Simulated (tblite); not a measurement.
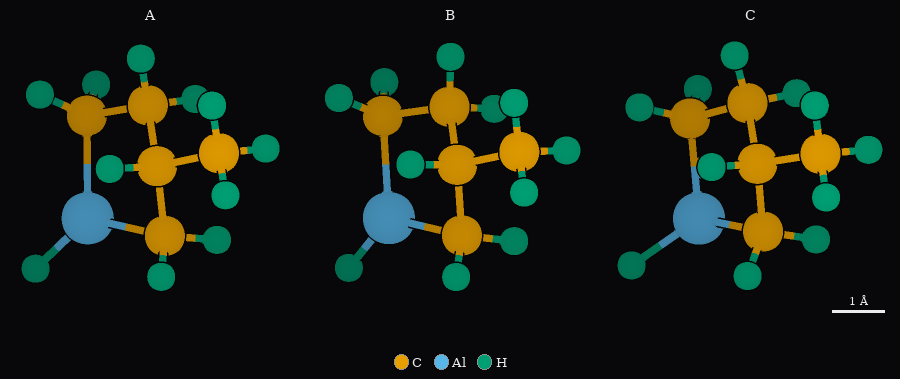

3 geometries from one relaxation of C₅H₁₁Al, in shuffled order. The picture is a ball-and-stick view, seen from a free direction.

These are results of GFN2-xTB geometry optimisation, gas phase (tblite 0.8.0), not measurements. 

Put them in the order of the run, from the start to the converged end.

Answer. C, A, B. They are steps 0, 18, 88, at +67.0 kJ/mol, +4.25 kJ/mol relative to the last. After 88 geometry steps the energy has fallen by 67.0 kJ/mol. The atom that moves furthest after the best rigid fit is an H atom (0.73 Å). By element the largest moves are H 0.73 Å, Al 0.29 Å, C 0.17 Å. Some distances before and after: Al–H 1.594 → 1.542 Å, C–H 1.120 → 1.089 Å, C–C 1.520 → 1.545 Å, Al–C 1.970 → 1.995 Å. Bond angles that change, for instance: C–Al–H 118.0° → 131.3°, C–Al–H 119.6° → 130.8°, Al–C–H 110.4° → 120.6°.

Timing: the GFN2-xTB geometry optimisation behind this (17 atoms in its input) took 2.6 s of wall time on one thread of Intel Xeon at 2.5 GHz, with a peak memory of 0.18 GiB. The host was shared with other jobs, which can slow a run.
